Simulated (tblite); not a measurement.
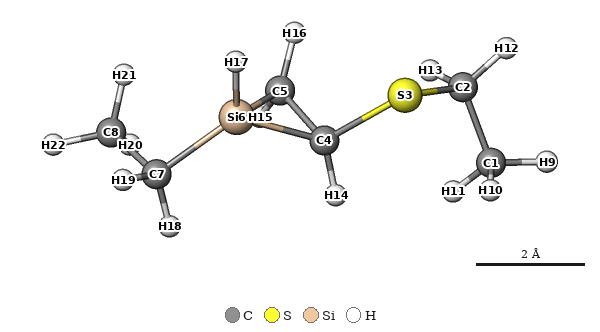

**Figure 1.** The structure as given in the input (ball-and-stick view, seen at a tilt; atoms are numbered from 1 in the order of the input).

**Geometry relaxation of C6H14SSi (part 1 of 2)**

C6H14SSi, computed with GFN2-xTB geometry optimisation, gas phase (tblite 0.8.0).

It belongs to a series of runs on one base structure; here: H on Si replaced by C2H5.

Input:
```
{"job": {"kind": "relax", "xc": "GFN2-xTB", "basis": "xTB"}, "charge": 0, "multiplicity": 1}
C      3.639100    -0.152300    -0.375300
C      2.960300     0.972600     0.399400
S      1.741400     0.142600     1.475600
C      0.404200    -0.366900     0.323900
C     -0.400300     0.826700    -0.143000
Si    -1.338300    -0.369600     0.954400
C     -2.684400    -1.232400     0.004800
C     -3.479500    -0.114200    -0.652200
H      4.704400     0.063800    -0.540500
H      3.561200    -1.057300     0.273500
H      3.061500    -0.352300    -1.296200
H      3.676200     1.568300     0.993300
H      2.425300     1.624200    -0.316000
H      0.746800    -1.107400    -0.416800
H     -0.624500     0.793800    -1.226000
H     -0.231700     1.804300     0.356100
H     -1.568600     0.079700     2.330000
H     -2.303100    -1.880700    -0.801800
H     -3.398500    -1.760400     0.678400
H     -2.998600     0.162800    -1.616200
H     -3.364600     0.769500     0.023100
H     -4.538600    -0.395500    -0.814800
```

The first line tells a small driver script what to run in tblite; the rest is the geometry in Å.

Launch command:
```bash
OMP_NUM_THREADS=1 python <driver script> task.json out
```

The program's output:
```
step      E/eV     max force
  0    -676.52057    1.819
  1    -676.71846    0.900
  2    -676.83666    0.638
  3    -676.90991    0.566
  4    -676.96384    0.442
  5    -676.99674    0.395
  6    -677.01537    0.293
  7    -677.03050    0.326
  8    -677.04647    0.408
  9    -677.06393    0.410
 10    -677.08067    0.285
 11    -677.09416    0.238
 12    -677.10432    0.194
 13    -677.11301    0.227
 14    -677.12192    0.231
 15    -677.13165    0.263
 16    -677.14143    0.291
 17    -677.15070    0.210
 18    -677.16008    0.216
 19    -677.17053    0.242
 20    -677.18246    0.240
 21    -677.19380    0.248
 22    -677.20285    0.208
 23    -677.21109    0.218
 24    -677.21964    0.191
 25    -677.22787    0.217
 26    -677.23541    0.182
 27    -677.24250    0.179
 28    -677.24994    0.224
 29    -677.25812    0.222
 30    -677.26617    0.223
 31    -677.27264    0.164
 32    -677.27732    0.211
 33    -677.28057    0.197
 34    -677.28344    0.159
 35    -677.28659    0.108
 36    -677.29082    0.095
 37    -677.29228    0.097
 38    -677.29433    0.101
 39    -677.29573    0.077
 40    -677.29755    0.101
 41    -677.29926    0.125
 42    -677.30086    0.105
 43    -677.30224    0.079
 44    -677.30365    0.076
 45    -677.30511    0.081
 46    -677.30643    0.096
 47    -677.30730    0.066
 48    -677.30776    0.039
 49    -677.30801    0.034
 50    -677.30822    0.030
 51    -677.30843    0.034
 52    -677.30865    0.033
 53    -677.30885    0.032
 54    -677.30904    0.032
 55    -677.30926    0.033
 56    -677.30955    0.038
 57    -677.30987    0.042
 58    -677.31014    0.035
 59    -677.31038    0.036
 60    -677.31069    0.049
 61    -677.31117    0.054
 62    -677.31177    0.068
 63    -677.31228    0.048
 64    -677.31261    0.041
 65    -677.31293    0.054
 66    -677.31334    0.057
 67    -677.31377    0.059
 68    -677.31406    0.039
 69    -677.31426    0.042
 70    -677.31447    0.039
 71    -677.31471    0.047
 72    -677.31495    0.042
 73    -677.31516    0.040
 74    -677.31541    0.053
 75    -677.31582    0.066
 76    -677.31643    0.087
 77    -677.31712    0.085
 78    -677.31767    0.052
 79    -677.31809    0.044
 80    -677.31844    0.048
 81    -677.31883    0.063
 82    -677.31922    0.049
 83    -677.31956    0.038
 84    -677.31985    0.037
 85    -677.32022    0.046
 86    -677.32063    0.045
 87    -677.32098    0.054
 88    -677.32123    0.037
 89    -677.32149    0.034
 90    -677.32175    0.034
 91    -677.32204    0.040
 92    -677.32230    0.038
 93    -677.32251    0.038
 94    -677.32271    0.040
 95    -677.32292    0.030
 96    -677.32313    0.032
 97    -677.32336    0.036
 98    -677.32360    0.036
 99    -677.32389    0.035
100    -677.32421    0.047
101    -677.32467    0.059
102    -677.32534    0.068
103    -677.32613    0.050
104    -677.32680    0.056
105    -677.32726    0.075
106    -677.32774    0.080
107    -677.32832    0.058
108    -677.32971    0.051
109    -677.33018    0.053
110    -677.33066    0.053
111    -677.33097    0.041
112    -677.33141    0.036
113    -677.33171    0.037
114    -677.33195    0.028
115    -677.33209    0.023
116    -677.33223    0.020
117    -677.33235    0.025
118    -677.33251    0.029
119    -677.33263    0.026
120    -677.33272    0.019
121    -677.33280    0.018
122    -677.33289    0.026
123    -677.33303    0.034
124    -677.33325    0.035
125    -677.33355    0.037
126    -677.33394    0.044
127    -677.33437    0.041
128    -677.33485    0.057
129    -677.33540    0.058
130    -677.33601    0.051
131    -677.33652    0.093
132    -677.33712    0.074
133    -677.33764    0.038
134    -677.33806    0.034
135    -677.33825    0.036
136    -677.33846    0.025
137    -677.33858    0.023
138    -677.33870    0.022
139    -677.33884    0.024
140    -677.33898    0.024
141    -677.33908    0.022
142    -677.33914    0.016
143    -677.33917    0.012
144    -677.33921    0.010
145    -677.33925    0.013
146    -677.33930    0.017
147    -677.33936    0.016
148    -677.33941    0.017
149    -677.33946    0.015
150    -677.33952    0.016
151    -677.33960    0.020
152    -677.33970    0.022
153    -677.33979    0.019
154    -677.33987    0.017
155    -677.33996    0.016
156    -677.34006    0.020
157    -677.34014    0.020
158    -677.34020    0.014
159    -677.34024    0.012
160    -677.34026    0.008
```

Trajectory as extended XYZ (Å, eV, eV/Å), 10 of the 161 frames kept, from step=0 to step=160:
```
22
Properties=species:S:1:pos:R:3:forces:R:3 step=0 energy=-676.52057
C     3.6391   -0.1523   -0.3753    0.0550  -0.5700   0.3810
C     2.9603    0.9726    0.3994   -0.1030   0.0500  -0.8380
S     1.7414    0.1426    1.4756   -0.5750  -0.0110   0.4490
C     0.4042   -0.3669    0.3239    1.8140  -0.0220   0.1310
C    -0.4003    0.8267   -0.1430   -0.7690   0.6010  -0.5280
Si   -1.3383   -0.3696    0.9544   -0.0590  -0.0380   1.1710
C    -2.6844   -1.2324    0.0048   -0.8680  -0.7270  -0.2160
C    -3.4795   -0.1142   -0.6522    0.0150   0.9640  -0.2290
H     4.7044    0.0638   -0.5405   -0.5250  -0.1440  -0.3410
H     3.5612   -1.0573    0.2735    0.3600   0.4500  -0.6480
H     3.0615   -0.3523   -1.2962    0.7090   0.0730   0.3300
H     3.6762    1.5683    0.9933   -0.6000  -0.4210  -0.0350
H     2.4253    1.6242   -0.3160    0.1510  -0.0250   0.5550
H     0.7468   -1.1074   -0.4168   -0.0550   0.5400   0.3350
H    -0.6245    0.7938   -1.2260    0.2960   0.6420   0.7370
H    -0.2317    1.8043    0.3561    0.3690  -0.7600  -0.9830
H    -1.5686    0.0797    2.3300   -0.0120  -0.1490  -0.2470
H    -2.3031   -1.8807   -0.8018   -0.2890  -0.1820   0.6670
H    -3.3985   -1.7604    0.6784    0.8370  -0.0460  -0.5350
H    -2.9986    0.1628   -1.6162   -0.5780  -0.1360   0.5820
H    -3.3646    0.7695    0.0231   -0.8550  -0.4590  -0.7810
H    -4.5386   -0.3955   -0.8148    0.6830   0.3720   0.0410
22
Properties=species:S:1:pos:R:3:forces:R:3 step=18 energy=-677.16008
C     3.6720   -0.1903   -0.3967   -0.0100   0.0750  -0.0370
C     2.9362    0.8580    0.4255    0.0780  -0.0010   0.0530
S     1.7178    0.1405    1.5938    0.1010   0.0500  -0.1530
C     0.4645   -0.2924    0.3885   -0.0080   0.1150  -0.1830
C    -0.3635    0.9004   -0.1414   -0.0150  -0.0580   0.0910
Si   -1.3272   -0.2936    0.9624   -0.1280   0.1070  -0.0940
C    -2.7305   -1.1674    0.0293    0.0210  -0.0100   0.0020
C    -3.5961   -0.1334   -0.6927    0.0020  -0.0850   0.0420
H     4.6551    0.1968   -0.6591    0.0080  -0.1030  -0.0450
H     3.7912   -1.1131    0.1700    0.0380   0.0880  -0.0310
H     3.1365   -0.4052   -1.3184   -0.0200  -0.0980   0.0220
H     3.6420    1.3998    1.0501   -0.0270   0.0560   0.1230
H     2.4096    1.5663   -0.2170    0.0000  -0.0260   0.1130
H     0.8847   -0.9647   -0.3448   -0.0600  -0.1360  -0.0630
H    -0.5655    0.8835   -1.2102    0.1250   0.0240   0.1290
H    -0.0401    1.8810    0.1873   -0.0270  -0.0900   0.0130
H    -1.5832   -0.0128    2.3622    0.0210   0.0790   0.0430
H    -2.3560   -1.8836   -0.6999   -0.0100  -0.0890   0.0430
H    -3.3426   -1.7191    0.7404    0.0190  -0.0370   0.0150
H    -3.1013    0.1675   -1.6130   -0.0770   0.1500   0.0640
H    -3.7380    0.7363   -0.0553   -0.0890   0.0370  -0.1320
H    -4.5761   -0.5350   -0.9474    0.0590  -0.0480  -0.0140
22
Properties=species:S:1:pos:R:3:forces:R:3 step=36 energy=-677.29082
C     3.7362   -0.1736   -0.4230    0.0120  -0.0180   0.0280
C     3.0157    0.7982    0.4916   -0.0550  -0.0330   0.0580
S     1.7419   -0.0360    1.5255    0.0620   0.0200  -0.0450
C     0.4343   -0.2987    0.3249   -0.0190   0.0510  -0.0280
C    -0.2736    0.9809   -0.1544    0.0150  -0.0040  -0.0140
Si   -1.3641   -0.1332    0.9055   -0.0330   0.0620  -0.0060
C    -2.7763   -1.0991    0.0747   -0.0010  -0.0160  -0.0020
C    -3.7442   -0.2328   -0.7289   -0.0200   0.0370   0.0030
H     4.6033    0.3040   -0.8790   -0.0590  -0.0010   0.0040
H     4.0734   -1.0310    0.1561    0.0330  -0.0120  -0.0500
H     3.0771   -0.5249   -1.2151    0.0160   0.0050   0.0320
H     3.7015    1.2334    1.2190   -0.0180  -0.0100  -0.0290
H     2.5283    1.5979   -0.0682   -0.0140  -0.0440   0.0500
H     0.7395   -1.0129   -0.4310   -0.0220   0.0310  -0.0100
H    -0.4070    1.0680   -1.2261   -0.0190  -0.0190   0.0170
H     0.1206    1.8975    0.2661   -0.0320  -0.0180  -0.0070
H    -1.5312    0.2102    2.3109   -0.0250   0.0340  -0.0640
H    -2.3720   -1.8678   -0.5842    0.0110  -0.0320   0.0010
H    -3.3407   -1.6151    0.8517    0.0350  -0.0390   0.0060
H    -3.2269    0.2641   -1.5457    0.0000   0.0180   0.0080
H    -4.2012    0.5302   -0.1016    0.0460  -0.0240   0.0070
H    -4.5451   -0.8398   -1.1549    0.0840   0.0130   0.0430
22
Properties=species:S:1:pos:R:3:forces:R:3 step=53 energy=-677.30885
C     3.7390   -0.1845   -0.4230   -0.0120   0.0060  -0.0080
C     3.0123    0.7510    0.5230   -0.0190  -0.0060   0.0250
S     1.7266   -0.0981    1.5159    0.0030   0.0060   0.0120
C     0.4157   -0.2761    0.3057   -0.0030   0.0150  -0.0020
C    -0.2693    1.0156   -0.1734   -0.0060  -0.0010  -0.0030
Si   -1.3768   -0.0821    0.8847   -0.0060   0.0020   0.0090
C    -2.7513   -1.1101    0.0773   -0.0030  -0.0010  -0.0060
C    -3.7359   -0.2531   -0.7129   -0.0140   0.0050   0.0030
H     4.5415    0.3496   -0.9288    0.0080  -0.0070  -0.0030
H     4.1642   -1.0224    0.1258   -0.0050   0.0190  -0.0090
H     3.0577   -0.5724   -1.1769   -0.0090  -0.0230  -0.0030
H     3.6947    1.1681    1.2626    0.0080   0.0130  -0.0090
H     2.5186    1.5622   -0.0125    0.0220  -0.0020   0.0040
H     0.6919   -0.9871   -0.4642   -0.0100   0.0010   0.0110
H    -0.3921    1.1021   -1.2458    0.0020  -0.0040   0.0010
H     0.1169    1.9321    0.2534    0.0210  -0.0230  -0.0010
H    -1.5850    0.3472    2.2580   -0.0010  -0.0020  -0.0060
H    -2.3318   -1.8719   -0.5808    0.0180   0.0160  -0.0190
H    -3.2947   -1.6417    0.8590    0.0080  -0.0100  -0.0030
H    -3.2240    0.2885   -1.5048   -0.0170  -0.0040   0.0050
H    -4.2184    0.4724   -0.0624    0.0070   0.0080  -0.0030
H    -4.5104   -0.8699   -1.1661    0.0080  -0.0090   0.0050
22
Properties=species:S:1:pos:R:3:forces:R:3 step=71 energy=-677.31471
C     3.7130   -0.1971   -0.4244   -0.0070  -0.0010   0.0000
C     3.0135    0.7441    0.5351   -0.0330   0.0110   0.0320
S     1.7248   -0.0835    1.5434    0.0190   0.0120   0.0080
C     0.4110   -0.2713    0.3388    0.0080   0.0100  -0.0140
C    -0.2487    1.0193   -0.1777    0.0020  -0.0030   0.0000
Si   -1.3849   -0.0386    0.8896   -0.0050   0.0030   0.0000
C    -2.7089   -1.0939    0.0368   -0.0110  -0.0090   0.0000
C    -3.7545   -0.2597   -0.6979   -0.0070   0.0030   0.0040
H     4.4765    0.3436   -0.9806    0.0120  -0.0050  -0.0120
H     4.1859   -1.0116    0.1188   -0.0080  -0.0120   0.0080
H     3.0033   -0.6176   -1.1333    0.0000  -0.0100  -0.0100
H     3.7096    1.1516    1.2667    0.0210   0.0050  -0.0050
H     2.5286    1.5641    0.0059   -0.0060   0.0080  -0.0020
H     0.6727   -1.0122   -0.4075    0.0080   0.0100  -0.0100
H    -0.3696    1.0856   -1.2521    0.0310  -0.0080   0.0110
H     0.1568    1.9352    0.2317   -0.0100  -0.0120  -0.0030
H    -1.6335    0.4027    2.2519    0.0030   0.0040  -0.0190
H    -2.2464   -1.7856   -0.6689   -0.0050   0.0050  -0.0080
H    -3.2083   -1.7059    0.7885   -0.0070  -0.0040   0.0010
H    -3.2958    0.2997   -1.5103   -0.0130   0.0020   0.0260
H    -4.2265    0.4502   -0.0220   -0.0010  -0.0270  -0.0120
H    -4.5291   -0.8995   -1.1189    0.0080   0.0190   0.0040
```

Cost: a run of the GFN2-xTB geometry optimisation behind this (22 atoms in its input) took 1.5 s of wall time on one thread of Arm Neoverse V1, with a peak memory of 0.18 GiB. The host was shared with other jobs, which can slow a run.
